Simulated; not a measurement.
# 1T-MnF2 monolayer in a perpendicular field

Wanted: the out-of-plane response of the 1T-MnF2 monolayer. A positive field points along +c.

Main program and level: unnamed code; plane-wave DFT, PBE-D3(BJ), built-in PAW (set soft_1); PAW set soft_1.

### Step 1. Starting point

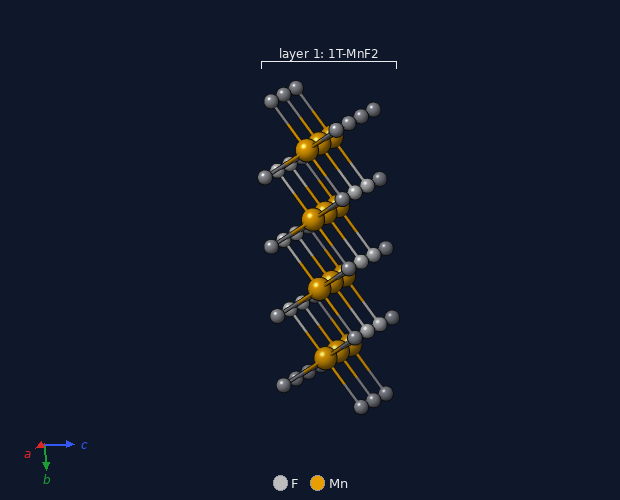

Start, viewed from the side, with the c axis across the page; fluorine light grey, manganese orange. 2×3×1 cells are drawn. Some periodic images of atoms are drawn too.

The cell holds 3 atoms: 2 F and 1 Mn. Cell: a = 2.659 Å, b = 2.659 Å, c = 35.575 Å, α = 90.0°, β = 90.0°, γ = 120.0°. Vacuum lies along c.

### Step 2. Relaxing the slab

The starting cell is a guess, so the in-plane lattice and the atoms are relaxed first, with the slab cut off from its images along the normal.

input.yaml

```yaml
crystal:
  lattice:
    - [2.658653, 0.0, 0.0]
    - [-1.3293265, 2.3024610378, 0.0]
    - [0.0, 0.0, 35.5749637281]
  atoms:
    - { symbol: F, position: [0.6666666667, 0.3333333333, 0.4680257759] }
    - { symbol: Mn, position: [0.0, 0.0, 0.5], spin: 4.0 }
    - { symbol: F, position: [0.3333333333, 0.6666666667, 0.5319742241] }
  periodic: [true, true, false]
magnetization:
  spin_polarized: true
kpoints:
  mp_grid: { grid: [12, 12, 1] }
hamiltonian:
  xc: pbe
  dispersion: d3bj
  pseudopotentials: { kind: paw, paw: { folder: soft_1 } }
scf:
  occupations: { method: fermi_dirac, width: 0.05 }
  convergence: { dr2_threshold: 1.0e-09 }
relax:
  f_tol: 0.004
  max_steps: 90
  cell: {}
output:
  write_potential: true
  write_density: true
  volumetric_format: npy
```

Command:

```console
$ dft run input.yaml --threads 2 --pin off --max-ram 3072MiB --backend cpu --events-out ev --progress --plain --runs-dir out
```

Numbers of over 12 decimals in the logs are rounded to 6 here.

The program printed:

```text
Warning: relax.cell: scf.convergence.dr2_threshold = 1e-9 eV is looser than the 1.99104382752e-10 eV advised for a relaxation that steers and ends on the stress (1e-10 eV for each atom of the cell: 3, times the square of relax.cell.stress_2d_tol = 0.05 N/m over 12.3 Å (the atoms' height at the walk's start and 5 Å past either face), 4.073e-2 GPa, over a crystal's default 0.05). What an SCF threshold leaves in a stress goes as its square root, and in the free energy as the threshold itself, and one threshold admits the most on a small cell: [figures from the program's tests cut] Set scf.convergence.dr2_threshold to 1.99104382752e-10 eV or tighter. [rest of the remark cut]
Engine: dft, x86_64-unknown-linux-gnu
Pseudopotentials: kind: paw
Pseudopotential: F, paw, valence charge 7, recommended cutoff 420 eV (normal), soft_1/F.paw
Pseudopotential: Mn, paw, valence charge 15, recommended cutoff 420 eV (normal), soft_1/Mn.paw
Functional definition: PBE
  parameter kappa = 0.804
  parameter beta = 0.066725
  exchange = pbe_x(kappa = kappa, mu = beta*pi^2/3)
  correlation = pbe_c(beta = beta)
Crystal: 3 atoms, lattice volume = 217.770 Å³
Basis set: ecut = 420 eV, 4349 PW (Γ), exchange–correlation on 36×36×480 points (8 copies of the dense FFT grid, shifted against one another)
Bands: 21, of which v1, the nominal top of the filled ones, is band 15 counted from 1 (14 counted from 0)
Symmetry: 12 space group operations
Space group: P-3m1 (ITA 164), of the structure as read, at distance tolerance 6.0e-5 Å
Magnetic group: BNS 164.85 (UNI 1315), of the structure as read, at distance tolerance 6.0e-5 Å
k-points: 19 of 144
Non-local potential: F, projectors of the file, l = 0: 2, l = 1: 2, l = 2: 1
Non-local potential: Mn, projectors of the file, l = 0: 3, l = 1: 2, l = 2: 3, l = 3: 1
PAW form: soft (Blöchl's): semilocal exchange-correlation on the pseudo side does not see the compensation charge
PAW one-centre angular grid: F, 110 points (default); XC on 64 Gauss nodes
PAW one-centre angular grid: Mn, 590 points (default); XC on 64 Gauss nodes
Initial density: superposition of atomic densities (neutral atoms: chi_scale 0, normalization atom)
Starting moments: Σ|m| = 4 μB on 1 of 3 sites
Initial wavefunctions: pseudopotential atomic-orbital guess
Functional: x = pbe(κ = 0.804, μ = 0.219515), c = pbe(β = 0.066725)
SCF iter   1: F=—  HF=-5513.478130 eV  |F-HF|=—  |Δ(HF+E_count)|=         —  Δρ=2.97e-2 (↑2.97e-2 ↓1.81e-2)  dr2=2.89e0  dr2_m=2.51e-1  M=4.220 μB ∫|m|=4.220 μB  β_m=0.30  ethr=3.10e-3  ⟨swp⟩=14.1  Hψ=6879  notcnv=0
Mixer restart at iter 1: flushing history
preconditioner: auto → LDOS  [metal: Δε(μ)=0.021 eV  Ē_g=16.952 eV  σ=0.050 eV  W_gap=0.10  n_scr=22 (ndim 8)  ℏωp=11.5 eV  f_vac=0.846  D(μ)=5.03/eV (n_scr^D=22)]
spin=Collinear: LDOS preconditioning applied to the charge; magnetization (m = ρ↑ − ρ↓) channel mixes plain (no charge-response kernel on spin).
SCF iter   2: F=—  HF=-5513.953253 eV  |F-HF|=—  |Δ(HF+E_count)|=   4.75e-1  Δρ=1.73e-2 (↑1.73e-2 ↓1.21e-2)  dr2=1.38e0  dr2_m=5.58e-2  M=4.135 μB ∫|m|=4.135 μB  β_m=0.41  ethr=3.10e-3  ⟨swp⟩=3.8  Hψ=2112  notcnv=0  defer=61
SCF iter   3: F=—  HF=-5514.376042 eV  |F-HF|=—  |Δ(HF+E_count)|=   4.23e-1  Δρ=1.13e-2 (↑1.13e-2 ↓7.52e-3)  dr2=6.58e-1  dr2_m=1.19e-2  M=4.073 μB ∫|m|=4.074 μB  β_m=0.60  ethr=3.10e-3  ⟨swp⟩=4.9  Hψ=1818  notcnv=0  defer=62
SCF iter   4: F=—  HF=-5514.192385 eV  |F-HF|=—  |Δ(HF+E_count)|=   1.84e-1  Δρ=5.67e-3 (↑5.67e-3 ↓3.25e-3)  dr2=1.47e-1  dr2_m=4.40e-3  M=4.040 μB ∫|m|=4.042 μB  β_m=0.80  ethr=2.27e-3  ⟨swp⟩=3.1  Hψ=1536  notcnv=0  defer=62
SCF iter   5: F=—  HF=-5514.218330 eV  |F-HF|=—  |Δ(HF+E_count)|=         —  Δρ=1.48e-3 (↑1.48e-3 ↓9.55e-4)  dr2=3.26e-3  dr2_m=1.53e-3  M=4.035 μB ∫|m|=4.036 μB  β_m=0.80  ethr=5.07e-4  ⟨swp⟩=5.1  Hψ=2067  notcnv=0  defer=61
SCF iter   6: F=—  HF=-5514.217831 eV  |F-HF|=—  |Δ(HF+E_count)|=   4.99e-4  Δρ=8.29e-4 (↑7.75e-4 ↓8.29e-4)  dr2=1.34e-4  dr2_m=1.15e-3  M=3.987 μB ∫|m|=3.988 μB  β_m=0.90  ethr=1.12e-5  ⟨swp⟩=3.5  Hψ=2317  notcnv=0  defer=60
SCF iter   7: F=—  HF=-5514.218194 eV  |F-HF|=—  |Δ(HF+E_count)|=   3.63e-4  Δρ=1.11e-3 (↑1.11e-3 ↓7.39e-4)  dr2=4.03e-4  dr2_m=1.56e-3  M=3.957 μB ∫|m|=3.958 μB  β_m=0.41  ethr=4.64e-7  ⟨swp⟩=3.2  Hψ=1851  notcnv=0  defer=60
SCF iter   8: F=—  HF=-5514.217793 eV  |F-HF|=—  |Δ(HF+E_count)|=   4.01e-4  Δρ=3.69e-4 (↑3.69e-4 ↓3.06e-4)  dr2=5.05e-5  dr2_m=1.74e-4  M=3.962 μB ∫|m|=3.964 μB  β_m=0.70  ethr=4.64e-7  ⟨swp⟩=3.3  Hψ=1893  notcnv=0  defer=60
SCF iter   9: F=—  HF=-5514.217956 eV  |F-HF|=—  |Δ(HF+E_count)|=   1.63e-4  Δρ=2.60e-4 (↑2.60e-4 ↓1.89e-4)  dr2=1.35e-5  dr2_m=9.48e-5  M=3.938 μB ∫|m|=3.940 μB  β_m=0.67  ethr=1.74e-7  ⟨swp⟩=3.2  Hψ=1871  notcnv=0  defer=60
SCF iter  10: F=—  HF=-5514.218023 eV  |F-HF|=—  |Δ(HF+E_count)|=   6.68e-5  Δρ=1.01e-4 (↑1.01e-4 ↓7.18e-5)  dr2=3.80e-6  dr2_m=1.34e-5  M=3.944 μB ∫|m|=3.945 μB  β_m=0.81  ethr=4.65e-8  ⟨swp⟩=3.2  Hψ=1670  notcnv=0  defer=60
SCF iter  11: F=—  HF=-5514.218021 eV  |F-HF|=—  |Δ(HF+E_count)|=   1.73e-6  Δρ=4.37e-5 (↑4.37e-5 ↓3.87e-5)  dr2=5.62e-7  dr2_m=3.11e-6  M=3.946 μB ∫|m|=3.947 μB  β_m=0.90  ethr=1.31e-8  ⟨swp⟩=2.9  Hψ=1608  notcnv=0  defer=60
SCF iter  12: F=—  HF=-5514.218021 eV  |F-HF|=—  |Δ(HF+E_count)|=   1.36e-7  Δρ=1.15e-5 (↑1.15e-5 ↓1.14e-5)  dr2=6.14e-8  dr2_m=2.34e-7  M=3.945 μB ∫|m|=3.946 μB  β_m=0.83  ethr=1.94e-9  ⟨swp⟩=3.4  Hψ=1813  notcnv=0  defer=60
SCF iter  13: F=—  HF=-5514.218021 eV  |F-HF|=—  |Δ(HF+E_count)|=   1.74e-7  Δρ=3.34e-6 (↑3.34e-6 ↓2.00e-6)  dr2=6.49e-9  dr2_m=1.21e-8  M=3.944 μB ∫|m|=3.946 μB  β_m=0.73  ethr=2.12e-10  ⟨swp⟩=3.1  Hψ=1640  notcnv=0  defer=60
SCF iter  14: F=—  HF=-5514.218021 eV  |F-HF|=—  |Δ(HF+E_count)|=   3.31e-8  Δρ=6.78e-7 (↑6.78e-7 ↓4.51e-7)  dr2=7.32e-10  dr2_m=3.43e-10  M=3.944 μB ∫|m|=3.946 μB  β_m=0.86  ethr=2.24e-11  ⟨swp⟩=3.7  Hψ=1649  notcnv=0  defer=60
SCF iter  15: F=-5514.218022 eV  HF=-5514.218022 eV  |F-HF|=3.37e-10  |Δ(HF+E_count)|=   5.20e-9  Δρ=1.05e-7 (↑1.05e-7 ↓7.52e-8)  dr2=3.64e-11  dr2_m=4.83e-12  M=3.944 μB ∫|m|=3.946 μB  ethr=2.53e-12  ⟨swp⟩=8.5  Hψ=5748  notcnv=0
SCF 1 converged in 15 iterations: F = -5514.218022 eV  dr2 = 3.64e-11
  greatest PAW one-centre occupation: 1.001 electrons in one spin orbital (limit 2), on the Mn atom at site 1 (counted from 0), in its partial waves of l = 1
[...]
relax step  11: F+E_penalty+E_count = -5516.96686884 eV  Δ(F+E_penalty+E_count) = -2.208e-3 eV  max|allowed force component| = 1.674e-3 eV/Å  Δτ_max = 0.0082 Å  P = +0.029 N/m  Ω = 333.770 Å³  energy of the carried Pulay correction = -2.990e-2 eV  fix = [c, alpha, beta]  reactions: c +0.000 N/m  (8 SCF iters, accepted)
relax step  12: F+E_penalty+E_count = -5517.01012737 eV  Δ(F+E_penalty+E_count) = -4.326e-2 eV  max|allowed force component| = 7.694e-3 eV/Å  Δτ_max = 0.0000 Å  P = +0.648 N/m  Ω = 333.770 Å³  fix = [c, alpha, beta]  reactions: c +0.000 N/m  stress off target by 6.48e-1 N/m on what of the cell is left free  SCF on the basis re-selected at this cell (its energy is not comparable with the rows above)  (8 SCF iters)
relax step  13: F+E_penalty+E_count = -5517.01212931 eV  Δ(F+E_penalty+E_count) = -2.002e-3 eV  max|allowed force component| = 1.518e-3 eV/Å  Δτ_max = 0.0134 Å  P = +0.232 N/m  Ω = 338.102 Å³  energy of the carried Pulay correction = -1.420e-3 eV  fix = [c, alpha, beta]  reactions: c +0.000 N/m  (8 SCF iters, accepted)
relax step  14: F+E_penalty+E_count = -5517.01181916 eV  Δ(F+E_penalty+E_count) = +3.102e-4 eV  max|allowed force component| = 4.191e-3 eV/Å  Δτ_max = 0.0050 Å  P = +0.003 N/m  Ω = 340.204 Å³  energy of the carried Pulay correction = -2.176e-3 eV  fix = [c, alpha, beta]  reactions: c +0.000 N/m  (8 SCF iters, accepted)
relax step  15: F+E_penalty+E_count = -5517.01177032 eV  Δ(F+E_penalty+E_count) = +4.884e-5 eV  max|allowed force component| = 3.074e-4 eV/Å  Δτ_max = 0.0009 Å  P = +0.000 N/m  Ω = 340.348 Å³  energy of the carried Pulay correction = -2.229e-3 eV  fix = [c, alpha, beta]  reactions: c +0.000 N/m  (5 SCF iters, accepted)
iter 1 solved again at ethr=4.30e-7 eV; its pass at ethr=3.10e-3 eV (dr2=1.25e-4 eV) is discarded
SCF iter   1: F=—  HF=-5517.013943 eV  |F-HF|=—  |Δ(HF+E_count)|=         —  Δρ=3.64e-5 (↑3.64e-5 ↓3.42e-5)  dr2=3.06e-6  dr2_m=5.93e-8  M=5.000 μB ∫|m|=5.001 μB  β_m=0.65  ethr=4.30e-7  ⟨swp⟩=5.0  Hψ=8120  notcnv=0
preconditioner: auto → Resta (q_TF=auto, 1.810 Å⁻¹)  ε∞=1.5  [insulator: Δε(μ)=2.323 eV  Ē_g=13.328 eV  σ=0.050 eV  W_gap=1.00  n_scr=20 (ndim 8)  ℏωp=9.2 eV  f_vac=0.865  D(μ)=0.00/eV (n_scr^D=0)  ε∞_Penn≈1.5  vacuum switching on, ρ_ref=1.3e-2 e/Å³]
spin=Collinear: Resta preconditioning applied to the charge; magnetization (m = ρ↑ − ρ↓) channel mixes plain (no charge-response kernel on spin).
SCF iter   2: F=—  HF=-5517.014057 eV  |F-HF|=—  |Δ(HF+E_count)|=   1.14e-4  Δρ=1.88e-5 (↑1.88e-5 ↓1.77e-5)  dr2=2.74e-6  dr2_m=1.80e-8  M=5.000 μB ∫|m|=5.001 μB  β_m=0.38  ethr=1.06e-8  ⟨swp⟩=3.1  Hψ=1607  notcnv=0
SCF iter   3: F=—  HF=-5517.014058 eV  |F-HF|=—  |Δ(HF+E_count)|=   3.13e-7  Δρ=1.05e-5 (↑1.05e-5 ↓9.58e-6)  dr2=2.53e-7  dr2_m=7.19e-9  M=5.000 μB ∫|m|=5.001 μB  β_m=0.65  ethr=9.46e-9  ⟨swp⟩=2.1  Hψ=1143  notcnv=0
SCF iter   4: F=—  HF=-5517.014107 eV  |F-HF|=—  |Δ(HF+E_count)|=   4.95e-5  Δρ=8.20e-7 (↑8.20e-7 ↓7.21e-7)  dr2=3.16e-9  dr2_m=1.08e-9  M=5.000 μB ∫|m|=5.001 μB  β_m=0.76  ethr=8.72e-10  ⟨swp⟩=3.0  Hψ=1658  notcnv=0
SCF iter   5: F=—  HF=-5517.014108 eV  |F-HF|=—  |Δ(HF+E_count)|=   1.12e-6  Δρ=2.28e-7 (↑2.28e-7 ↓2.13e-7)  dr2=2.39e-10  dr2_m=3.04e-11  M=5.000 μB ∫|m|=5.001 μB  β_m=0.82  ethr=1.09e-11  ⟨swp⟩=3.1  Hψ=1662  notcnv=0
SCF iter   6: F=-5517.014108 eV  HF=-5517.014108 eV  |F-HF|=2.36e-11  |Δ(HF+E_count)|=   3.10e-9  Δρ=8.66e-8 (↑8.66e-8 ↓2.59e-8)  dr2=2.83e-11  dr2_m=3.54e-12  M=5.000 μB ∫|m|=5.001 μB  ethr=1.00e-12  ⟨swp⟩=12.4  Hψ=5661  notcnv=0
SCF 16 converged in 6 iterations: F = -5517.014108 eV  dr2 = 2.83e-11
relax step  16: F+E_penalty+E_count = -5517.01410828 eV  Δ(F+E_penalty+E_count) = -2.338e-3 eV  max|allowed force component| = 9.992e-4 eV/Å  Δτ_max = 0.0000 Å  P = +0.011 N/m  Ω = 340.348 Å³  fix = [c, alpha, beta]  reactions: c +0.000 N/m  stress off target by 1.06e-2 N/m on what of the cell is left free  SCF on the basis re-selected at this cell (its energy is not comparable with the rows above)  (6 SCF iters)
basis re-selected at this cell: Δ(F+E_penalty+E_count) = -2.338e-3 eV, ΔP = +0.010 N/m vs the last step (what re-selecting the basis moved, of the pressure what is left beyond the Pulay correction that the steps carried, after the strain that the cell walked since its last selection, with what the two solves' SCF thresholds leave and, on support functions, any second-order correction that the steps lacked; it is no m [...]
WARN: The output density's exchange-correlation potential varies sharply where the density is thin. Do not read a vacuum level from v_tot or v_xc, or from such a field of the output density. On a cell that repeats whose density bears no net charge and no dipole along the vacuum's axis use v_es (v_loc + v_h of the components); under efield.dipole_correction with no amplitude use v_es + v_field, which holds any externa [...]
SCF converged after 6 iterations
Magnetization: 5.0000 μB (17.0000 up, 12.0000 down)
Absolute magnetization: 5.0010 μB (∫|ρ↑−ρ↓|, with the PAW one-centre terms)
Spin contamination: 0.0033 ħ² per cell (⟨S²⟩ above its minimum at these occupations)
Per-site moments (μB) at R_I (Å): [(0.104590, 0.886982), (4.220708, 0.886982), (0.104590, 0.886982)]
Free energy (F): -5517.014108 eV
Harris-Foulkes:  -5517.014108 eV  (|F-HF|=2.36e-11)
Internal energy: -5517.014108 eV  (E = F + TS)
E sigma→0 (E₀):  -5517.014108 eV
Fermi energy:    -4.576939 eV
--- Per-component energies (eV) ---
  E_band       = -767.725335
  E_kinetic    = 706.075881
  E_local      = -67074.924086  (includes V_loc(G=0)·N_el)
  E_nonlocal   = 647.310757
  E_hartree    = 32896.588853
  E_xc         = -259.154518
  E_vxc        = -331.555033  (∫ρ·V_xc dr)
  E_paw        = -1745.409758  (= ΣΔE_a)
  E_vpaw       = -507.812423  (= ΣTr[D̂ρ^β])
  E_aug_tail   = 0.001432  (compensation charges beyond the density's cutoff)
  E_ewald      = 29312.746072
  E_disp       = -0.248740  (pairwise vdW)
  E_smearing   = -0.000000  (= −TS)
  E_closure    = -0.000000  (closes the sum)
  Σ components = -5517.014108   (vs F -5517.014108, Δ=0.00e0)
--- Forces (eV/Å), atoms counted from 1 ---
  atom   1  F     -0.00000000     0.00000000     0.00099923
  atom   2  Mn    -0.00000000     0.00000000     0.00000000
  atom   3  F     -0.00000000    -0.00000000    -0.00099923
  max |Σ_I F_I| component: 4.63e-18 eV/Å
--- 2D stress c σ (N/m, compression-positive) ---
        0.010554       0.000000      -0.000000
        0.000000       0.010554       0.000000
       -0.000000       0.000000       0.000000
  P = ½ c Tr σ = 0.0106 N/m
--- Band table (eV; the first three rows and the last of 38) ---
  k-point 0 ↑: bands = [... 11 lower, -10.0029, -7.6208, -7.6208, -7.0901, -5.7467, -5.7467, -3.4267, -1.1611 (-1.1611°), ... 2 higher]
  k-point 1 ↑: bands = [... 11 lower, -9.9661, -7.5908, -7.5766, -7.0996, -5.8363, -5.7692, -3.2149, -1.0091 (-1.0091°), ... 2 higher]
  k-point 2 ↑: bands = [... 11 lower, -9.8933, -7.5320, -7.4730, -7.1406, -6.0492, -5.8242, -2.6231, -0.5891 (-0.5891°), ... 2 higher]
  k-point 18 ↓: bands = [... 11 lower, -10.0611, -3.1798, -2.9202, -2.9202, -2.1735, -2.1735, 3.4601, 3.9546, ... 2 higher]
  ° read free of the cell's end (the report's vacuum.weakly_bound_levels)
--- Relaxed structure (13 steps of the walk, 13 accepted, 3 SCFs on fresh bases) ---
  F+E_penalty+E_count = -5517.01410828 eV   max|allowed force component| = 9.992e-4 eV/Å   (the final SCF, on the basis selected at the relaxed cell)
  cell:  # Å, volume = 340.3479 Å³
    - [3.323716, 0.0, 0]
    - [-1.661858, 2.878423, 0]
    - [0, 0, 35.5749637281]
  atoms:
    - { symbol: F, position: [0.666667, 0.333333, 0.472729] }
    - { symbol: Mn, position: [0, 0, 0.5] }
    - { symbol: F, position: [0.333333, 0.666667, 0.527271] }
```

It took 75 s on 2 threads of Intel Xeon Platinum 8488C (Sapphire Rapids), shared host; peak memory 0.74 GiB.

Relaxation path:

| step | energy less that of the first step (eV) | largest force component (eV/Å) | volume (Å³) |
| --- | --- | --- | --- |
| 1 | 0.0000 | 3.6532 | 217.77 |
| 2 | -1.2165 | 1.8635 | 237.87 |
| 3 | -1.9216 | 0.3545 | 260.58 |
| 4 | -2.1505 | 0.1230 | 284.33 |
| 5 | -2.1602 | 0.1111 | 291.28 |
| 6 | -2.1613 | 0.0547 | 291.15 |
| 7 | -2.1617 | 0.0004 | 291.13 |
| 8* | -2.4624 | 0.0090 | 291.13 |
| 9 | -2.7052 | 0.0230 | 311.31 |
| 10 | -2.7466 | 0.0196 | 335.83 |
| 11 | -2.7488 | 0.0017 | 333.77 |
| 12* | -2.7921 | 0.0077 | 333.77 |
| 13 | -2.7941 | 0.0015 | 338.10 |
| 14 | -2.7938 | 0.0042 | 340.20 |
| 15 | -2.7937 | 0.0003 | 340.35 |
| 16* | -2.7961 | 0.0010 | 340.35 |

Relaxation steps marked * repeat the geometry before them on a plane-wave basis chosen anew for their cell, so energy and pressure can jump there.

The run keeps the 12 symmetry operations that it works with, so distortions that break them were not tested.

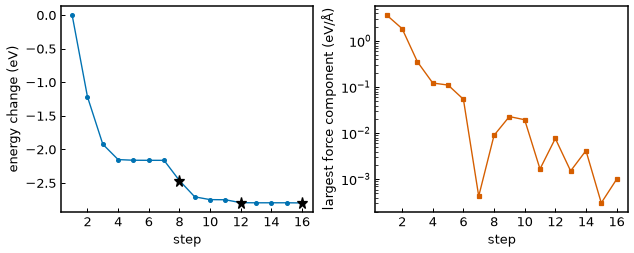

Energy and largest force along the relaxation. Stars mark steps on a basis chosen anew.

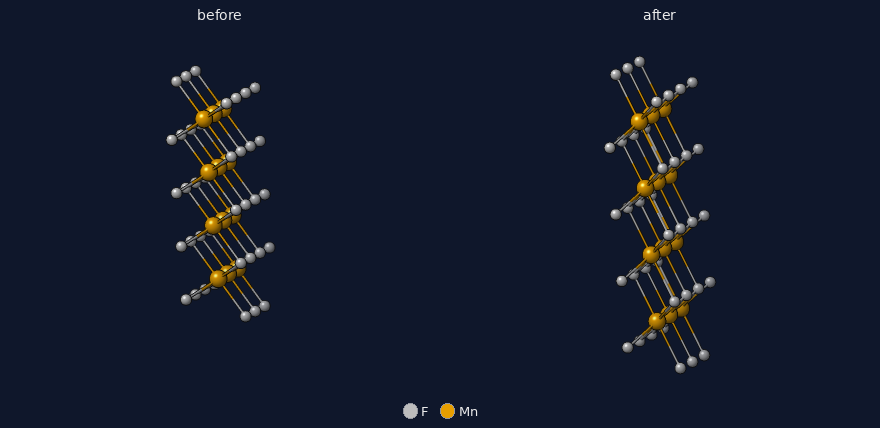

Before and after, at one scale.

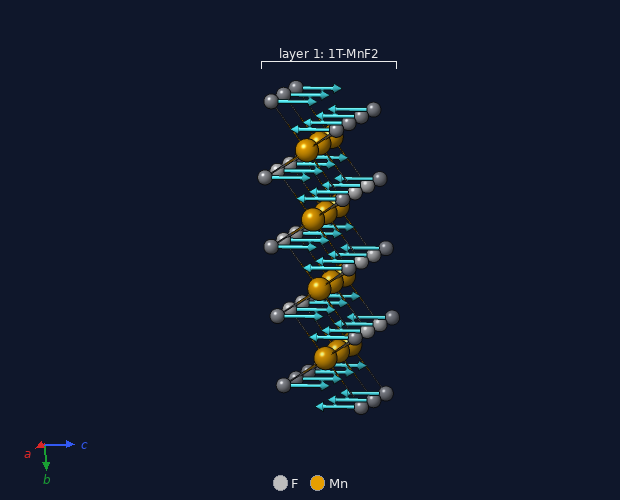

Displacements in the relaxation, exaggerated, measured against the changing cell; the longest in the cell stands for 0.17 Å. 2×3×1 cells are drawn. Some periodic images of atoms are drawn too.

| cell as run | before | after | change |
| --- | --- | --- | --- |
| a (Å) | 2.659 | 3.324 | +25.0 % |
| b (Å) | 2.659 | 3.324 | +25.0 % |

The atoms that moved most (Å, along periodic axes as changes of fractional coordinates times the final cell, across vacuum about the mean position):

| atom | dx | dy | dz | length |
| --- | --- | --- | --- | --- |
| F3 | 0.000 | 0.000 | -0.167 | 0.167 |
| F1 | 0.000 | 0.000 | 0.167 | 0.167 |

The relaxed structure:

```xyz
3
Lattice="3.3237 0.0000 0.0000 -1.6619 2.8784 0.0000 0.0000 0.0000 35.5750" Properties=species:S:1:pos:R:3
F     1.6619    0.9595   16.8173
Mn    0.0000    0.0000   17.7875
F     0.0000    1.9189   18.7577
```

Numbers from this step:

* total moment: 5.000 μB
* site moments: 0.1046, 4.221, 0.1046 μB
* gap on the k-mesh: 2.320 eV

Site moment by atom:

| atom | site moment (μB) |
| --- | --- |
| F1 | 0.10 |
| Mn2 | 4.22 |
| F3 | 0.10 |

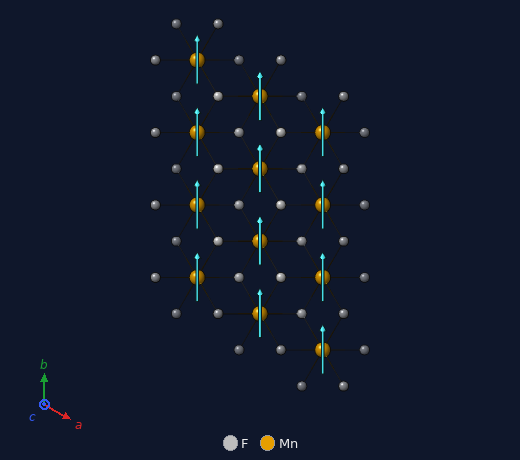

Site moment as arrows, the longest 4.22 μB. Up and down stand for the sign. Arrows give size and sign along the axis of quantisation, drawn up and down the page. 2×3×1 cells are drawn. Some periodic images of atoms are drawn too.

The lattice constant a goes from 2.659 to 3.324 Å.

(Part 1 of 2 ends here.)

[Logs are printed without paths, hosts, clocks, repeated set-up lines and the standing remarks that a program may print on its own settings, such as how far it seeks lower states.]

[Hosts, paths, dates, database ids (printed as entryN), source tags and the programs' standing remarks are cut or masked in the printed files.]

[Maps of the electrostatic potential energy from the program leave out the sawtooth potential of an applied field or a dipole correction, so their vacuum need not be flat; planar profiles and work functions include it.]
